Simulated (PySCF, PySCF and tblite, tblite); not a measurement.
# C₆H₅NO: conformers and averaged spectra, part 2 of 3

PySCF and tblite. Atoms count from 0. Earlier steps stand in the parts before.

## 6. Couplings, conformer 2: B3LYP/6-31G*+pcJ-1

What the job is given:

```
{"job": {"xc": "B3LYP", "basis": {"default": "6-31G*", "H": "pcJ-1"}, "nuclei": ["H", "F", "P", "Si", "B"], "kind": "j"}, "charge": 0, "multiplicity": 1}
O      3.010645    -0.767796     0.035058
C      2.206387     0.109794    -0.136268
C      0.749246    -0.040115    -0.027299
C     -0.110284     1.036542    -0.246670
C     -1.473408     0.834218    -0.131491
C     -1.923973    -0.438277     0.198300
N     -1.119223    -1.467218     0.409407
C      0.179142    -1.274766     0.300206
H      2.525792     1.138927    -0.400606
H      0.290300     2.008185    -0.501795
H     -2.172976     1.639502    -0.293036
H     -2.981030    -0.646570     0.298955
H      0.814994    -2.131940     0.477512
```

Standard output:

```text
coarse grid: 11768 points
cycle   1  E = -361.5245139986  dE =  1.540e+00  |g| = 8.269e-01  |ddm| = 3.873e+00
cycle   2  E = -360.9215638303  dE =  6.030e-01  |g| = 1.875e+00  |ddm| = 3.073e+00
cycle   3  E = -361.6645028831  dE = -7.429e-01  |g| = 1.604e-01  |ddm| = 2.418e+00
cycle   4  E = -361.6693139119  dE = -4.811e-03  |g| = 9.310e-02  |ddm| = 2.808e-01
cycle   5  E = -361.6713300297  dE = -2.016e-03  |g| = 2.503e-02  |ddm| = 1.011e-01
cycle   6  E = -361.6714810227  dE = -1.510e-04  |g| = 8.378e-03  |ddm| = 3.079e-02
cycle   7  E = -361.6714970571  dE = -1.603e-05  |g| = 3.374e-03  |ddm| = 1.049e-02
cycle   8  E = -361.6714995772  dE = -2.520e-06  |g| = 9.739e-04  |ddm| = 3.812e-03
final grid: 116312 points
cycle   9  E = -361.6059393412  dE = -2.738e-05  |g| = 6.131e-03  |ddm| = 2.786e-02
cycle  10  E = -361.6059263032  dE =  1.304e-05  |g| = 1.010e-02  |ddm| = 1.610e-02
cycle  11  E = -361.6059478200  dE = -2.152e-05  |g| = 2.427e-03  |ddm| = 1.106e-02
cycle  12  E = -361.6059490270  dE = -1.207e-06  |g| = 2.251e-04  |ddm| = 2.425e-03
cycle  13  E = -361.6059490349  dE = -7.841e-09  |g| = 1.410e-04  |ddm| = 3.719e-04
cycle  14  E = -361.6059490398  dE = -4.933e-09  |g| = 5.032e-05  |ddm| = 1.949e-04
cycle  15  E = -361.6059490404  dE = -6.376e-10  |g| = 1.191e-05  |ddm| = 5.822e-05
converged SCF energy = -361.6059490404

Indirect spin-spin couplings (Hz)
  i      j    bonds     total        FC       PSO       DSO        SD
  8 H    9 H    4      0.621    -0.056    -1.166     1.843         -
  8 H   10 H    5     -0.299    -0.067     0.550    -0.782         -
  8 H   11 H    6     -0.443    -0.045     0.791    -1.189         -
  8 H   12 H    4     -1.098    -0.505     1.183    -1.776         -
  9 H   10 H    3      8.603     8.839     0.235    -0.471         -
  9 H   11 H    4      0.969     1.629     1.242    -1.903         -
  9 H   12 H    4      1.490     2.174     1.277    -1.961         -
 10 H   11 H    3      5.362     5.551     0.309    -0.497         -
 10 H   12 H    5      0.322     0.998     1.256    -1.932         -
 11 H   12 H    4     -1.526    -0.796     1.304    -2.034         -
```

Wall time 13 s (1 thread of Arm Neoverse V2, shared host); peak memory 0.8 GiB.

Key values: HOMO -6.94 eV, LUMO -2.03 eV; dipole 3.80 D.

## 7. Excited states, conformer 1: wB97X-D/def2-SVPD in chloroform

What the job is given:

```
{"job": {"xc": "wB97X-D", "basis": "def2-SVPD", "nstates": 6, "ntriplets": 0, "solvent": "chloroform", "kind": "uv"}, "charge": 0, "multiplicity": 1}
O      2.783985     1.125025    -0.355739
C      2.208076     0.138880     0.023292
C      0.748902    -0.030910     0.039831
C     -0.094975     0.989797    -0.405122
C     -1.461395     0.785998    -0.373387
C     -1.932645    -0.431978     0.101722
N     -1.143756    -1.405961     0.526345
C      0.159513    -1.211356     0.496672
H      2.761820    -0.743617     0.400401
H      0.339191     1.912310    -0.762681
H     -2.147996     1.547933    -0.707800
H     -2.993212    -0.642086     0.146099
H      0.768104    -2.033551     0.852640
```

Standard output:

```text
coarse grid: 11768 points
cycle   1  E = -361.0403991574  dE =  1.785e+00  |g| = 7.965e-01  |ddm| = 9.100e+00
cycle   2  E = -360.9136332492  dE =  1.268e-01  |g| = 1.200e+00  |ddm| = 5.011e+00
cycle   3  E = -361.1796415494  dE = -2.660e-01  |g| = 6.102e-02  |ddm| = 2.367e+00
cycle   4  E = -361.1804075266  dE = -7.660e-04  |g| = 4.110e-02  |ddm| = 3.627e-01
cycle   5  E = -361.1808067082  dE = -3.992e-04  |g| = 1.029e-02  |ddm| = 3.048e-01
cycle   6  E = -361.1808397161  dE = -3.301e-05  |g| = 3.989e-03  |ddm| = 5.701e-02
cycle   7  E = -361.1808455853  dE = -5.869e-06  |g| = 1.429e-03  |ddm| = 5.147e-02
final grid: 116312 points
cycle   8  E = -361.2388029624  dE = -8.599e-05  |g| = 4.493e-03  |ddm| = 2.461e-01
cycle   9  E = -361.2388050525  dE = -2.090e-06  |g| = 4.234e-03  |ddm| = 3.984e-02
cycle  10  E = -361.2388086919  dE = -3.639e-06  |g| = 7.706e-04  |ddm| = 3.046e-02
cycle  11  E = -361.2388088898  dE = -1.979e-07  |g| = 4.621e-04  |ddm| = 6.142e-03
cycle  12  E = -361.2388089542  dE = -6.446e-08  |g| = 1.210e-04  |ddm| = 3.164e-03
cycle  13  E = -361.2388089615  dE = -7.228e-09  |g| = 6.777e-05  |ddm| = 1.634e-03
cycle  14  E = -361.2388089635  dE = -2.079e-09  |g| = 1.569e-05  |ddm| = 3.821e-04
cycle  15  E = -361.2388089637  dE = -1.276e-10  |g| = 6.331e-06  |ddm| = 9.339e-05
converged SCF energy = -361.2388089637

Static polarisability (au): isotropic 98.192, principal 55.051 105.116 134.409

Singlet excitations
state   eV       nm        f      main configurations
  1   3.9097    317.1   0.00006   H->L 0.66, H-2->L 0.24
  2   4.6841    264.7   0.00118   H-2->L 0.64, H->L 0.28
  3   5.1864    239.1   0.22700   H-1->L 0.76, H-1->L+1 0.10
  4   5.2452    236.4   0.00414   H->L+1 0.74, H-2->L+1 0.24
  5   5.6418    219.8   0.19136   H-3->L 0.63, H-1->L+1 0.18, H-1->L 0.17
  6   6.6053    187.7   0.34595   H-1->L+1 0.68, H-3->L 0.26
```

It took 32 s on 1 thread of Arm Neoverse V2, shared host; peak memory 0.91 GiB.

This run: HOMO -9.60 eV, LUMO -0.49 eV; dipole 2.09 D; S1 3.91 eV.

## 8. Excited states, conformer 2: wB97X-D/def2-SVPD in chloroform

What the job is given:

```
{"job": {"xc": "wB97X-D", "basis": "def2-SVPD", "nstates": 6, "ntriplets": 0, "solvent": "chloroform", "kind": "uv"}, "charge": 0, "multiplicity": 1}
O      3.010645    -0.767796     0.035058
C      2.206387     0.109794    -0.136268
C      0.749246    -0.040115    -0.027299
C     -0.110284     1.036542    -0.246670
C     -1.473408     0.834218    -0.131491
C     -1.923973    -0.438277     0.198300
N     -1.119223    -1.467218     0.409407
C      0.179142    -1.274766     0.300206
H      2.525792     1.138927    -0.400606
H      0.290300     2.008185    -0.501795
H     -2.172976     1.639502    -0.293036
H     -2.981030    -0.646570     0.298955
H      0.814994    -2.131940     0.477512
```

Standard output:

```text
coarse grid: 11768 points
cycle   1  E = -361.0382074034  dE =  1.787e+00  |g| = 7.964e-01  |ddm| = 9.236e+00
cycle   2  E = -360.9116259264  dE =  1.266e-01  |g| = 1.200e+00  |ddm| = 4.958e+00
cycle   3  E = -361.1775258613  dE = -2.659e-01  |g| = 6.165e-02  |ddm| = 2.519e+00
cycle   4  E = -361.1783113081  dE = -7.854e-04  |g| = 4.060e-02  |ddm| = 3.503e-01
cycle   5  E = -361.1787079347  dE = -3.966e-04  |g| = 9.793e-03  |ddm| = 2.848e-01
cycle   6  E = -361.1787388153  dE = -3.088e-05  |g| = 3.823e-03  |ddm| = 5.915e-02
cycle   7  E = -361.1787441782  dE = -5.363e-06  |g| = 1.447e-03  |ddm| = 5.025e-02
final grid: 116312 points
cycle   8  E = -361.2380920594  dE = -8.488e-05  |g| = 4.150e-03  |ddm| = 2.829e-01
cycle   9  E = -361.2380945651  dE = -2.506e-06  |g| = 3.730e-03  |ddm| = 4.917e-02
cycle  10  E = -361.2380974638  dE = -2.899e-06  |g| = 7.353e-04  |ddm| = 2.919e-02
cycle  11  E = -361.2380976805  dE = -2.167e-07  |g| = 4.141e-04  |ddm| = 7.272e-03
cycle  12  E = -361.2380977368  dE = -5.629e-08  |g| = 1.198e-04  |ddm| = 3.488e-03
cycle  13  E = -361.2380977444  dE = -7.642e-09  |g| = 7.272e-05  |ddm| = 1.537e-03
cycle  14  E = -361.2380977465  dE = -2.071e-09  |g| = 1.602e-05  |ddm| = 3.359e-04
cycle  15  E = -361.2380977467  dE = -1.426e-10  |g| = 6.223e-06  |ddm| = 9.129e-05
converged SCF energy = -361.2380977467

Static polarisability (au): isotropic 98.069, principal 55.094 104.308 134.804

Singlet excitations
state   eV       nm        f      main configurations
  1   3.8670    320.6   0.00012   H->L 0.72, H-2->L 0.19
  2   4.6949    264.1   0.00035   H-2->L 0.69, H->L 0.22, H->L+3 0.08
  3   5.1198    242.2   0.00493   H->L+1 0.79, H-2->L+1 0.19
  4   5.2305    237.0   0.21325   H-1->L 0.76, H-1->L+1 0.10, H-3->L 0.08
  5   5.5615    222.9   0.13764   H-3->L 0.46, H-1->L+1 0.33, H-1->L 0.19
  6   6.5818    188.4   0.54897   H-1->L+1 0.54, H-3->L 0.42
```

Wall time 26 s (1 thread of Arm Neoverse V2, shared host); peak memory 0.95 GiB.

This run: HOMO -9.50 eV, LUMO -0.45 eV; dipole 5.28 D; S1 3.87 eV.

## 9. Boltzmann average: properties at PBE0/pcSseg-1 in chloroform

What the job is given:

```
{"job": {"study": "conf", "smiles": "O=Cc1cccnc1", "search": {"seed": 3144, "n_embed": 60, "ff_keep": 14, "window": 3.0, "nmax": 5, "temps": [200, 250, 298.15, 350, 400], "t_ref": 298.15, "order": 0.001}, "level": {"nmr": {"xc": "PBE0", "basis": "pcSseg-1", "solvent": "chloroform"}, "j": {"xc": "B3LYP", "basis": {"default": "6-31G*", "H": "pcJ-1"}, "nuclei": ["H", "F", "P", "Si", "B"]}, "uv": {"xc": "wB97X-D", "basis": "def2-SVPD", "nstates": 6, "ntriplets": 0, "solvent": "chloroform"}}, "kind": "conf"}, "charge": 0, "multiplicity": 1}
O      2.783985     1.125025    -0.355739
C      2.208076     0.138880     0.023292
C      0.748902    -0.030910     0.039831
C     -0.094975     0.989797    -0.405122
C     -1.461395     0.785998    -0.373387
C     -1.932645    -0.431978     0.101722
N     -1.143756    -1.405961     0.526345
C      0.159513    -1.211356     0.496672
H      2.761820    -0.743617     0.400401
H      0.339191     1.912310    -0.762681
H     -2.147996     1.547933    -0.707800
H     -2.993212    -0.642086     0.146099
H      0.768104    -2.033551     0.852640
```

Standard output:

```text
conformer  sym    E(xTB)   E(DFT)   G(298.15 K)  weight  dipole/D
    1     Cs      0.000    0.000    0.000   0.6550    1.943
    2     Cs      0.274    0.418    0.380   0.3451    5.022

mean shielding (ppm) by class
class atoms           200 K      250 K   298.15 K      350 K      400 K
  0 O  0           -300.577   -300.582   -300.585   -300.587   -300.589
  1 C  1            -12.251    -12.295    -12.325    -12.349    -12.367
  2 C  2             51.703     51.747     51.778     51.802      51.82
  3 C  3             42.478      42.22     42.044     41.903       41.8
  4 C  4             56.769     56.761     56.756     56.751     56.748
  5 C  5              25.02     25.018     25.018     25.017     25.016
  6 N  6            -80.692    -80.707    -80.718    -80.726    -80.732
  7 C  7             26.852     27.102     27.273      27.41      27.51
  8 H  8             21.377     21.377     21.377     21.377     21.377
  9 H  9             22.967     22.981     22.991     22.999     23.004
 10 H  10             23.74      23.74      23.74      23.74      23.74
 11 H  11            22.449     22.449     22.449     22.449     22.449
 12 H  12            22.302     22.291     22.283     22.277     22.272
```

The search (ETKDG and KDG, MMFF94s, GFN2-xTB) embedded 60 structures, kept 2 distinct ones after the force field and 2 after xTB; 2 were carried on (window 3.0 kcal/mol at the search's own energies). Energies: PBE0/pcSseg-1 in chloroform with D3(BJ).

The conformers at 298 K:

```
no.  group  mirror pair  ΔE xTB  ΔE DFT    ΔG  weight (%)  μ (D)  O0–C1–C2–C3 (°)     A, B, C (GHz)
  1     Cs           no    0.00    0.00  0.00        65.5   1.94                0  5.50, 1.60, 1.24
  2     Cs           no    0.27    0.42  0.38        34.5   5.02             -180  5.43, 1.61, 1.24
```

Energies in kcal/mol. ΔG holds xTB vibrations and rotation, symmetry numbers and mirror pairs.

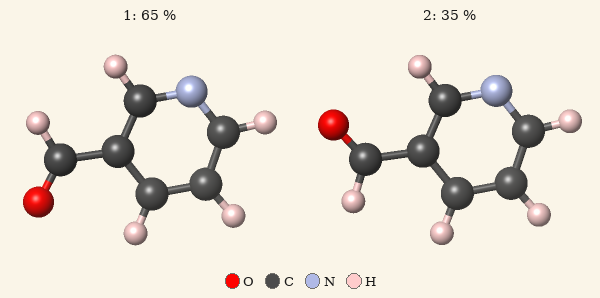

Conformers, most populated first.

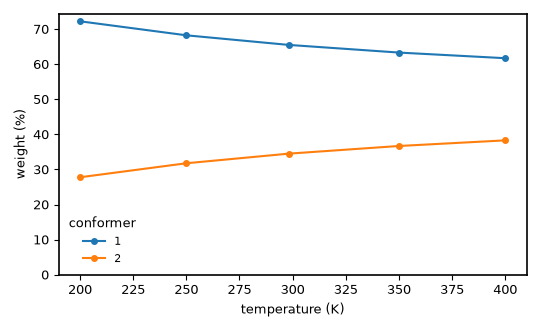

Weights against temperature.

Other ways of weighting, at the same temperature:

```
                      scheme    1   2  mean μ (D)
             DFT free energy   65  35        3.00
DFT energy, symmetry counted   67  33        2.96
            DFT energy alone   67  33        2.96
xTB energy, symmetry counted   61  39        3.13
             xTB free energy   60  40        3.18
       lowest conformer only  100   0        1.94
               equal weights   50  50        3.48
```

Shifts against references run at the same level (13C TMS 187.6, 1H TMS 31.70, 15N NH3 269.8, 17O H2O 342.2 ppm of shielding), by class of atoms, at 298 K:

```
atoms                                         environment  no. 1  no. 2  average
   C1                            aldehyde carbonyl carbon  199.5  200.6    199.9
   C5                 aromatic CH next to a ring nitrogen  162.6  162.6    162.6
   C7                 aromatic CH next to a ring nitrogen  162.5  156.2    160.3
   C3                                         aromatic CH  143.3  149.8    145.5
   C2                         substituted aromatic carbon  136.2  135.1    135.8
   C4                                         aromatic CH  130.8  131.0    130.8
   H8             hydrogen on an aldehyde carbonyl carbon  10.32  10.32    10.32
  H12  hydrogen on an aromatic CH next to a ring nitrogen   9.32   9.60     9.41
  H11  hydrogen on an aromatic CH next to a ring nitrogen   9.25   9.25     9.25
   H9                          hydrogen on an aromatic CH   8.83   8.48     8.71
  H10                          hydrogen on an aromatic CH   7.96   7.96     7.96
   O0                                     aldehyde oxygen  642.8  642.9    642.8
   N6                         pyridine-type ring nitrogen  350.4  350.8    350.6
```

Couplings (Hz, B3LYP/6-31G*+pcJ-1; one pair named for each class), from conformers that hold 100 % of the weight:

```
   pair  bonds  no. 1  no. 2  average
 H9–H10      3    8.8    8.6      8.7
H10–H11      3    5.2    5.4      5.3
H11–H12      4   -1.6   -1.5     -1.6
 H9–H12      4    1.5    1.5      1.5
 H9–H11      4    1.2    1.0      1.1
```

Effective distances for nuclear Overhauser effects, ⟨r⁻⁶⟩^(−1/6) over all pairs of two classes (Å): H10···H11 2.50; H9···H10 2.51; H8···H12 2.58; H8···H9 2.81.

Lowest and brightest singlet by conformer (wB97X-D/def2-SVPD in chloroform): no. 1 3.91 and 6.61 eV; no. 2 3.87 and 6.58 eV.

(Part 2 of 3 ends here.)
